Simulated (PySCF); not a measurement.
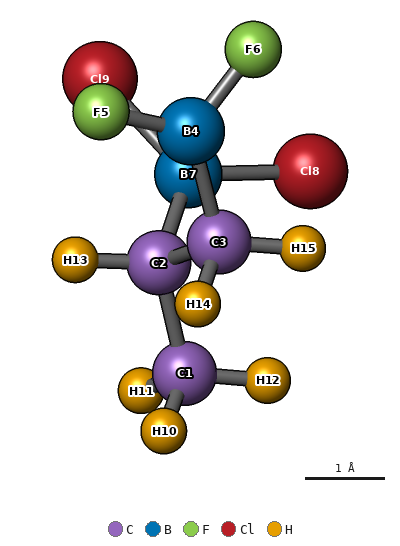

Fig. 1: The structure as given in the input (ball-and-stick view, seen at an oblique angle; atoms are numbered from 1 in the order of the input). Bond lengths as drawn: B–C 1.58 to 1.60 Å, B–Cl 1.71 Å, B–F 1.32 Å, C–C 1.54 to 1.56 Å and C–H 1.09 Å.

C₃H₆B₂Cl₂F₂: excited-state calculation

C₃H₆B₂Cl₂F₂, computed with TDDFT PBE0/def2-SVPD, vertical, gas phase, core orbitals frozen in the response (PySCF 2.14.0).

The geometry comes from this level: GFN2-xTB.

Input file
```
{"job": {"kind": "uv", "xc": "PBE0", "basis": "def2-SVPD", "nstates": 6, "ntriplets": 2}, "charge": 0, "multiplicity": 1}
C     -1.809140    -0.457707     0.151245
C     -0.328686    -0.166748     0.434044
C      0.511179    -0.514050    -0.833682
B      2.056813    -0.309197    -0.576860
F      2.775123    -1.140693     0.147975
F      2.736431     0.723003    -1.031739
B     -0.069304     1.361677     0.845709
Cl    -0.681607     2.630548    -0.125014
Cl     0.861847     1.752561     2.231447
H     -1.941857    -1.499793    -0.127675
H     -2.409114    -0.256922     1.035050
H     -2.171680     0.168495    -0.659386
H      0.001679    -0.836831     1.233630
H      0.300557    -1.554380    -1.087815
H      0.163344     0.108028    -1.658841
```

The first line tells a small driver script what to run in PySCF; the rest is the geometry in Å.

Launch command:
```bash
OMP_NUM_THREADS=1 python <driver script> task.json out
```

The program's output
```
coarse grid: 14576 points
cycle   1  E = -1286.4865779893  dE =  9.859e-01  |g| = 6.367e-01  |ddm| = 5.984e+00
cycle   2  E = -1286.4385530856  dE =  4.802e-02  |g| = 8.545e-01  |ddm| = 1.662e+00
cycle   3  E = -1286.5671779869  dE = -1.286e-01  |g| = 6.161e-02  |ddm| = 8.204e-01
cycle   4  E = -1286.5678841466  dE = -7.062e-04  |g| = 2.568e-02  |ddm| = 1.134e-01
cycle   5  E = -1286.5680338015  dE = -1.497e-04  |g| = 6.885e-03  |ddm| = 4.451e-02
cycle   6  E = -1286.5680458251  dE = -1.202e-05  |g| = 1.421e-03  |ddm| = 1.588e-02
cycle   7  E = -1286.5680462691  dE = -4.440e-07  |g| = 4.746e-04  |ddm| = 3.056e-03
final grid: 134976 points
cycle   8  E = -1286.7067957255  dE = -6.527e-05  |g| = 6.732e-03  |ddm| = 1.179e-01
cycle   9  E = -1286.7067918589  dE =  3.867e-06  |g| = 7.756e-03  |ddm| = 2.137e-02
cycle  10  E = -1286.7068075415  dE = -1.568e-05  |g| = 8.184e-04  |ddm| = 1.161e-02
cycle  11  E = -1286.7068076966  dE = -1.550e-07  |g| = 2.332e-04  |ddm| = 1.909e-03
cycle  12  E = -1286.7068077079  dE = -1.130e-08  |g| = 7.753e-05  |ddm| = 4.666e-04
cycle  13  E = -1286.7068077094  dE = -1.526e-09  |g| = 1.468e-05  |ddm| = 1.632e-04
cycle  14  E = -1286.7068077094  dE = -5.343e-11  |g| = 3.608e-06  |ddm| = 3.145e-05
```

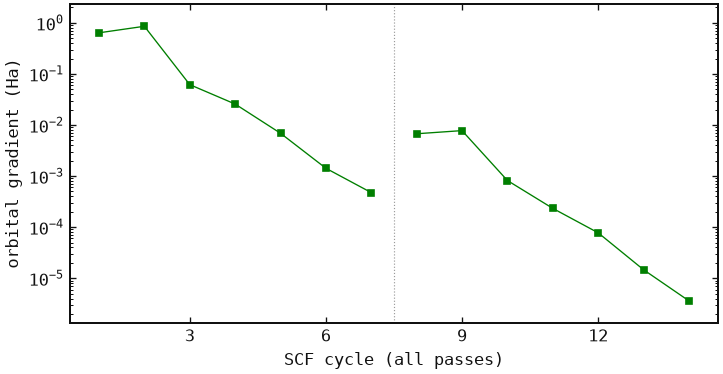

Fig. 2: Convergence of the self-consistent field: orbital gradient against the SCF cycle. The dotted line marks the change from a coarse to the final integration grid. The first 7 cycles use a coarse grid, the final grid takes over at cycle 8, and the field converges after 14 cycles in all.

```
converged SCF energy = -1286.7068077094

Static polarisability (au): isotropic 87.678, principal 80.838 89.039 93.159

Singlet excitations
state   eV       nm        f      main configurations
  1   5.6408    219.8   0.00466   H->L 0.99
  2   6.0383    205.3   0.00004   H-1->L 0.99
  3   6.7671    183.2   0.00846   H-2->L 0.96
  4   7.0065    177.0   0.00860   H-4->L 0.95
  5   7.1796    172.7   0.12949   H-3->L 0.93
  6   7.5020    165.3   0.00140   H->L+1 0.95

Triplet excitations (Tamm-Dancoff, eV): 5.1671 5.8434
```

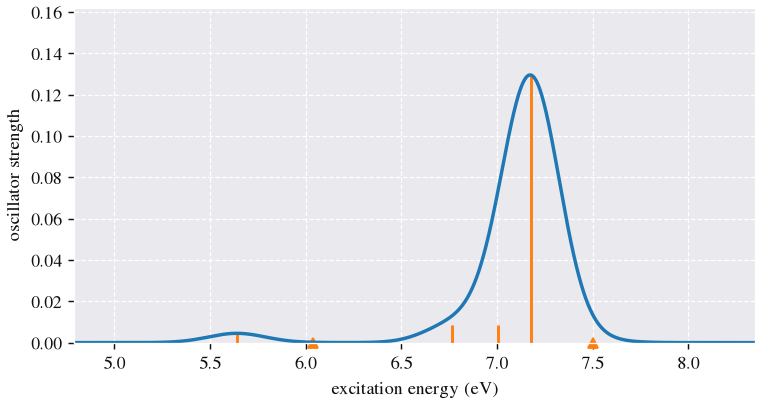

Fig. 3: Computed excitations as sticks (degenerate states added up, dark ones marked on the axis), with a Gaussian envelope of 0.35 eV full width at half maximum, scaled to the tallest. Of the 6 states the lowest lies at 5.64 eV (f = 0.005); the strongest line is at 7.18 eV, or 173 nm (f = 0.129).

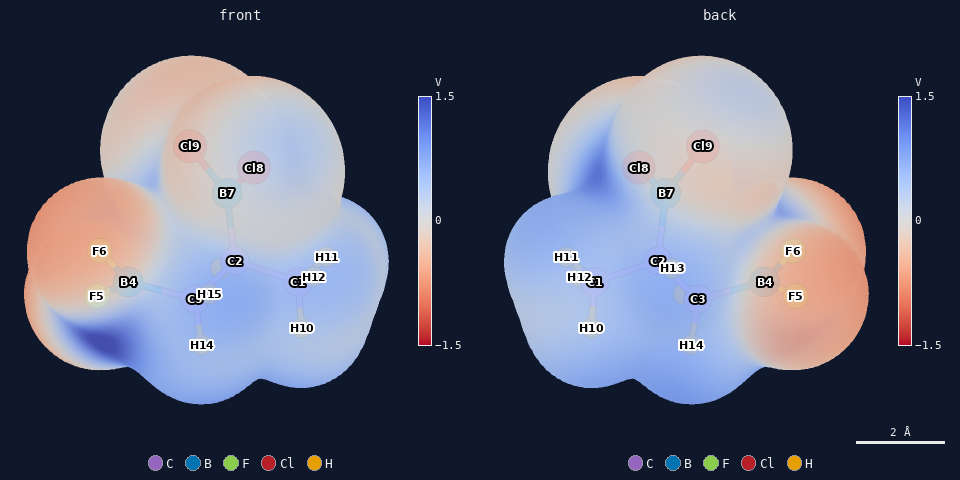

Fig. 4: The electrostatic potential painted on the density surface at 0.001 e/bohr³, seen face on and from behind; red is negative and blue positive.

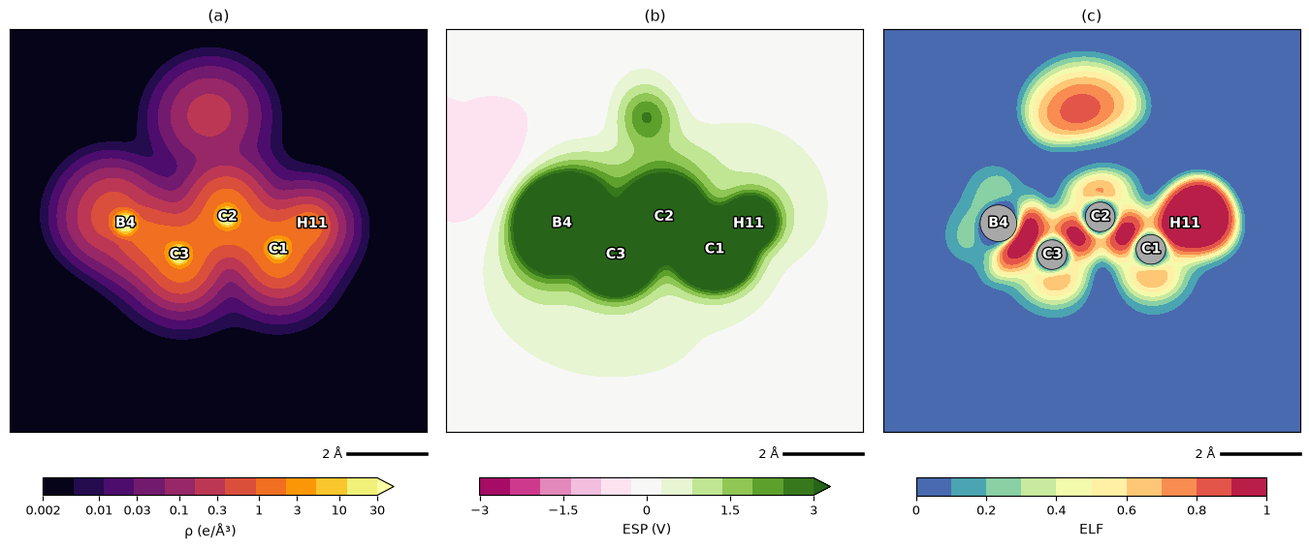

Fig. 5: (a) total electron density; (b) molecular electrostatic potential; (c) ELF on the plane of atoms C2, C3 and B4. Grey discs, where drawn, cover atomic cores. The section cuts through C, B and H sites. C–C (1.54 Å): ρ is about 1.6 e/Å³ halfway; the ELF peaks at about 0.95 between the atoms, as expected for localised, shared-pair bonding. C–H (1.09 Å): ρ at the midpoint is about 1.9 e/Å³; the ELF climbs to about 1 towards the hydrogen, as it does in any bond to H; a covalent bond by its length.

Results in brief

- outcome: converged
- total energy: −1286.706808 hartree
- HOMO: −8.82 eV
- LUMO: −1.56 eV
- dipole moment: 2.42 D
- mean polarisability: 87.68 a.u.
- lowest singlet excitation: 5.64 eV
- hardware: 1 CPU thread, shared host
- wall time: 58 s
- peak memory: 0.98 GiB

Hardware: one thread of Arm Neoverse V1. The machine was shared with other jobs.
